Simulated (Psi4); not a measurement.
**Energy and gradient calculation, with input and output: CH₇NOSi**

The run: energy and gradient calculation of CH₇NOSi, SMILES CO[SiH2]N. Method and program: HF/6-31G*, RHF (Psi4 1.11).

The geometry comes from this level: PBE0-D4/def2-TZVP.

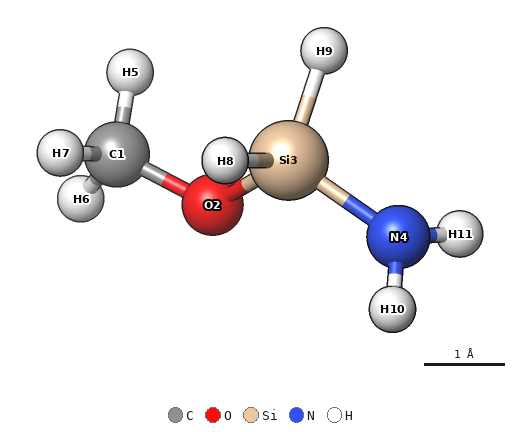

*The structure as given in the input (ball-and-stick view, seen at a tilt; atoms are numbered from 1 in the order of the input).*

Bond lengths as drawn: C–H 1.09 to 1.10 Å, C–O 1.41 Å, H–N 1.01 Å, H–Si 1.49 Å, N–Si 1.70 Å and O–Si 1.65 Å.

Input (input.inp):
```
memory 1600 mb

molecule {
  0 1
  C     -0.655300     1.711900     0.500200
  O     -0.610600     0.508700    -0.227100
  Si     0.533800    -0.642700     0.054300
  N      0.344700    -2.006900    -0.943700
  H      0.258400     2.302900     0.362300
  H     -1.501500     2.301200     0.142400
  H     -0.790700     1.531800     1.573800
  H      0.421900    -1.079900     1.472300
  H      1.874600    -0.055000    -0.212100
  H     -0.403400    -2.661100    -0.783300
  H      0.593600    -1.968000    -1.918400
  symmetry c1
}

set {
  basis     6-31G*
  reference rhf
  scf_type  df
  guess     sadno
}

gradient("hf")
```

Hardware: 1 thread of Intel Xeon (Granite Rapids), 16 GiB of memory available, shared host.

Command:
```bash
psi4 -n 1 input.inp input.out
```

What the program printed:
```
Psi4 1.11 release

gradient() will perform analytic gradient computation.

   => Loading Basis Set <=

    Name: 6-31G*
    Role: ORBITAL
    Keyword: BASIS

         ---------------------------------------------------------
                                   SCF
                              RHF Reference
                        1 Threads,   1525 MiB Core
         ---------------------------------------------------------

  ==> Geometry <==

    Molecular point group: c1
    Full point group: C1

    Geometry (in Angstrom), charge = 0, multiplicity = 1:

       Center              X                  Y                   Z               Mass
    ------------   -----------------  -----------------  -----------------  -----------------
         C           -0.688888244624     1.932974713164     0.612930745098    12.000000000000
         O           -0.644188244624     0.729774713164    -0.114369254902    15.994914619570
         SI           0.500211755376    -0.421625286836     0.167030745098    27.976926534650
         N            0.311111755376    -1.785825286836    -0.830969254902    14.003074004430
         H            0.224811755376     2.523974713164     0.475030745098     1.007825032230
         H           -1.535088244624     2.522274713164     0.255130745098     1.007825032230
         H           -0.824288244624     1.752874713164     1.686530745098     1.007825032230
         H            0.388311755376    -0.858825286836     1.585030745098     1.007825032230
         H            1.841011755376     0.166074713164    -0.099369254902     1.007825032230
         H           -0.436988244624    -2.440025286836    -0.670569254902     1.007825032230
         H            0.560011755376    -1.746925286836    -1.805669254902     1.007825032230

  Running in c1 symmetry.

  Rotational constants: A =      0.67060  B =      0.10398  C =      0.09620 [cm^-1]
  Rotational constants: A =  20104.01675  B =   3117.36821  C =   2884.00788 [MHz]
  Nuclear repulsion =  180.915586265184970

  Charge       = 0
  Multiplicity = 1
  Electrons    = 42
  Nalpha       = 21
  Nbeta        = 21

  ==> Algorithm <==

  SCF Algorithm Type is DF.
  DIIS enabled.
  MOM disabled.
  Fractional occupation disabled.
  Guess Type is SADNO.
  Energy threshold   = 1.00e-08
  Density threshold  = 1.00e-08
  Integral threshold = 1.00e-12

  ==> Primary Basis <==

  Basis Set: 6-31G*
    Blend: 6-31G*
    Number of shells: 40
    Number of basis functions: 78
    Number of Cartesian functions: 78
    Spherical Harmonics?: false
    Max angular momentum: 2

   => Loading Basis Set <=

    Name: (6-31G* AUX)
    Role: JKFIT
    Keyword: DF_BASIS_SCF

  ==> Integral Setup <==

  DFHelper Memory: AOs need 0.028 GiB; user supplied 1.118 GiB.
  SCF_SUBTYPE=INCORE selected. In-core MEM_DF algorithm will be used.
  Using in-core AOs.

  ==> MemDFJK: Density-Fitted J/K Matrices <==

    J tasked:                   Yes
    K tasked:                   Yes
    wK tasked:                   No
    Memory [MiB]:              1144
    Algorithm:                 Core
    Schwarz Cutoff:           1E-12
    Mask sparsity (%):       1.2163
    Fitting Condition:        1E-10

   => Auxiliary Basis Set <=

  Basis Set: (6-31G* AUX)
    Blend: CC-PVDZ-JKFIT
    Number of shells: 171
    Number of basis functions: 548
    Number of Cartesian functions: 548
    Spherical Harmonics?: false
    Max angular momentum: 3

  Minimum eigenvalue in the overlap matrix is 8.8398263155E-03.
  Reciprocal condition number of the overlap matrix is 1.3773427548E-03.
    Using symmetric orthogonalization.

  ==> Pre-Iterations <==

   -------------------------------------------------------
    Irrep   Nso     Nmo     Nalpha   Nbeta   Ndocc  Nsocc
   -------------------------------------------------------
     A         78      78      21      21      21       0
   -------------------------------------------------------
    Total      78      78      21      21      21       0
   -------------------------------------------------------

  ==> Iterations <==

                           Total Energy        Delta E     RMS |[F,P]|

   @DF-RHF iter   1:  -458.87123171393887   -4.58871e+02   2.25754e-02 DIIS/ADIIS
   @DF-RHF iter   2:  -460.10754783550288   -1.23632e+00   5.73323e-03 DIIS/ADIIS
   @DF-RHF iter   3:  -460.20550614065729   -9.79583e-02   2.28658e-03 DIIS/ADIIS
   @DF-RHF iter   4:  -460.22059240304986   -1.50863e-02   4.92787e-04 DIIS/ADIIS
   @DF-RHF iter   5:  -460.22155443862789   -9.62036e-04   1.79642e-04 DIIS/ADIIS
   @DF-RHF iter   6:  -460.22167159056215   -1.17152e-04   3.93359e-05 DIIS
   @DF-RHF iter   7:  -460.22168007671360   -8.48615e-06   1.26981e-05 DIIS
   @DF-RHF iter   8:  -460.22168132224670   -1.24553e-06   4.18008e-06 DIIS
   @DF-RHF iter   9:  -460.22168143040602   -1.08159e-07   1.18382e-06 DIIS
   @DF-RHF iter  10:  -460.22168144059111   -1.01851e-08   2.00163e-07 DIIS
   @DF-RHF iter  11:  -460.22168144095298   -3.61865e-10   5.13019e-08 DIIS
   @DF-RHF iter  12:  -460.22168144097850   -2.55227e-11   1.11615e-08 DIIS
   @DF-RHF iter  13:  -460.22168144098043   -1.93268e-12   2.59960e-09 DIIS
  Energy and wave function converged.

  ==> Post-Iterations <==

    Orbital Energies [Eh]
    ---------------------

    Doubly Occupied:

       1A    -68.786614     2A    -20.546838     3A    -15.538763
       4A    -11.276564     5A     -6.137901     6A     -4.245037
       7A     -4.244718     8A     -4.244361     9A     -1.343367
      10A     -1.134108    11A     -0.924417    12A     -0.724550
      13A     -0.660175    14A     -0.630270    15A     -0.626031
      16A     -0.609890    17A     -0.532882    18A     -0.487961
      19A     -0.462450    20A     -0.426016    21A     -0.412980

    Virtual:

      22A      0.174314    23A      0.194792    24A      0.248732
      25A      0.257110    26A      0.291413    27A      0.294979
      28A      0.322390    29A      0.331578    30A      0.334394
      31A      0.348491    32A      0.420776    33A      0.428521
      34A      0.528316    35A      0.587198    36A      0.748566
      37A      0.750468    38A      0.807144    39A      0.810907
      40A      0.895181    41A      0.897564    42A      0.962116
      43A      1.003743    44A      1.080847    45A      1.121950
      46A      1.125361    47A      1.199016    48A      1.210819
      49A      1.219644    50A      1.227108    51A      1.262734
      52A      1.315631    53A      1.349163    54A      1.399876
      55A      1.407556    56A      1.454492    57A      1.496797
      58A      1.524284    59A      1.790694    60A      1.801397
      61A      1.970093    62A      2.024410    63A      2.180365
      64A      2.203636    65A      2.396479    66A      2.431268
      67A      2.482929    68A      2.484026    69A      2.700179
      70A      2.708751    71A      2.740632    72A      2.771870
      73A      3.008167    74A      3.144671    75A      3.309300
      76A      4.129428    77A      4.266006    78A      4.656402

    Final Occupation by Irrep:
              A
    DOCC [    21 ]
    NA   [    21 ]
    NB   [    21 ]

  @DF-RHF Final Energy:  -460.22168144098043

   => Energetics <=

    Nuclear Repulsion Energy =            180.9155862651849702
    One-Electron Energy =                -994.2827505205268608
    Two-Electron Energy =                 353.1454828143614577
    Total Energy =                       -460.2216814409804329

Computation Completed

Properties will be evaluated at   0.000000,   0.000000,   0.000000 [a0]

Properties computed using the SCF density matrix

 Multipole Moments:

 ------------------------------------------------------------------------------------
     Multipole            Electronic (a.u.)      Nuclear  (a.u.)        Total (a.u.)
 ------------------------------------------------------------------------------------

 L = 1.  Multiply by 2.5417464519 to convert [e a0] to [Debye]
 Dipole X            :         -0.3436437            0.2110706           -0.1325732
 Dipole Y            :         -1.7153626            1.7989020            0.0835394
 Dipole Z            :         -1.3975416            1.3424450           -0.0550967
 Magnitude           :                                                    0.1661027

 ------------------------------------------------------------------------------------

	total time  =          1 seconds =       0.02 minutes

         ------------------------------------------------------------
                                   SCF GRAD
         ------------------------------------------------------------

  ==> Geometry <==

    Molecular point group: c1
    Full point group: C1

    Geometry (in Angstrom), charge = 0, multiplicity = 1:

       Center              X                  Y                   Z               Mass
    ------------   -----------------  -----------------  -----------------  -----------------
         C           -0.688888244624     1.932974713164     0.612930745098    12.000000000000
         O           -0.644188244624     0.729774713164    -0.114369254902    15.994914619570
         SI           0.500211755376    -0.421625286836     0.167030745098    27.976926534650
         N            0.311111755376    -1.785825286836    -0.830969254902    14.003074004430
         H            0.224811755376     2.523974713164     0.475030745098     1.007825032230
         H           -1.535088244624     2.522274713164     0.255130745098     1.007825032230
         H           -0.824288244624     1.752874713164     1.686530745098     1.007825032230
         H            0.388311755376    -0.858825286836     1.585030745098     1.007825032230
         H            1.841011755376     0.166074713164    -0.099369254902     1.007825032230
         H           -0.436988244624    -2.440025286836    -0.670569254902     1.007825032230
         H            0.560011755376    -1.746925286836    -1.805669254902     1.007825032230

  Nuclear repulsion =  180.915586265184970

  ==> Basis Set <==

  Basis Set: 6-31G*
    Blend: 6-31G*
    Number of shells: 40
    Number of basis functions: 78
    Number of Cartesian functions: 78
    Spherical Harmonics?: false
    Max angular momentum: 2

  ==> DFJKGrad: Density-Fitted SCF Gradients <==

    Gradient:                    1
    J tasked:                  Yes
    K tasked:                  Yes
    wK tasked:                  No
    Integrals threads:           1
    Memory [MiB]:             1144
    Schwarz Cutoff:          1E-12
    Fitting Condition:       1E-10

   => Auxiliary Basis Set <=

  Basis Set: (6-31G* AUX)
    Blend: CC-PVDZ-JKFIT
    Number of shells: 171
    Number of basis functions: 548
    Number of Cartesian functions: 548
    Spherical Harmonics?: false
    Max angular momentum: 3

  -Total Gradient:
     Atom            X                  Y                   Z
    ------   -----------------  -----------------  -----------------
       1        0.001733164052    -0.003525238599    -0.000748646318
       2       -0.001419137271    -0.006189630229    -0.005216626086
       3       -0.003372544369    -0.002658949495    -0.004513939943
       4        0.003701280309     0.008618972848     0.008613869197
       5        0.005665453268     0.004433993050    -0.000388224459
       6       -0.005417912179     0.004205254145    -0.002011337488
       7       -0.000857701632    -0.000391482063     0.007201183665
       8       -0.000752860501    -0.001649496352     0.004467857313
       9        0.004259146831     0.001804834851    -0.001350230415
      10       -0.006129579755    -0.005347311237     0.001963453255
      11        0.002590691248     0.000699053081    -0.008017358721

	total time  =          0 seconds =       0.00 minutes

    Psi4 run time: 0:00:01.07
```

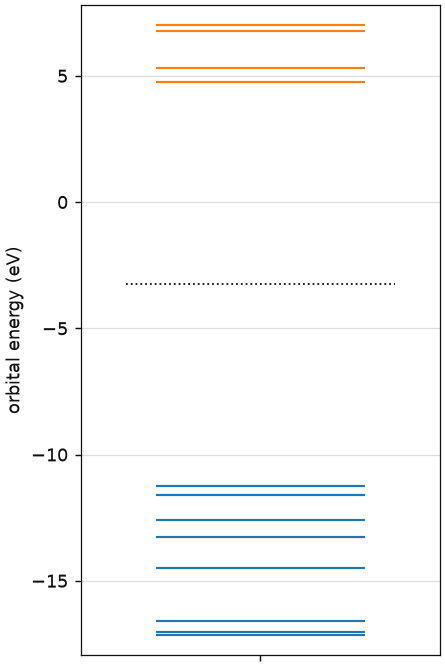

*Orbital energies near the frontier; the dotted line parts filled from empty levels, and levels within 0.02 eV of each other stand side by side.*

Highest filled −11.24 eV, lowest empty 4.74 eV, 15.98 eV apart.

Key numbers:

- outcome: converged
- total energy: −460.221681 hartree
- basis functions: 78
- largest force: 0.655 eV/Å
- HOMO: −11.24 eV
- LUMO: 4.74 eV
- dipole moment: 0.42 D
- wall time: 1.9 s
- peak memory: 0.23 GiB
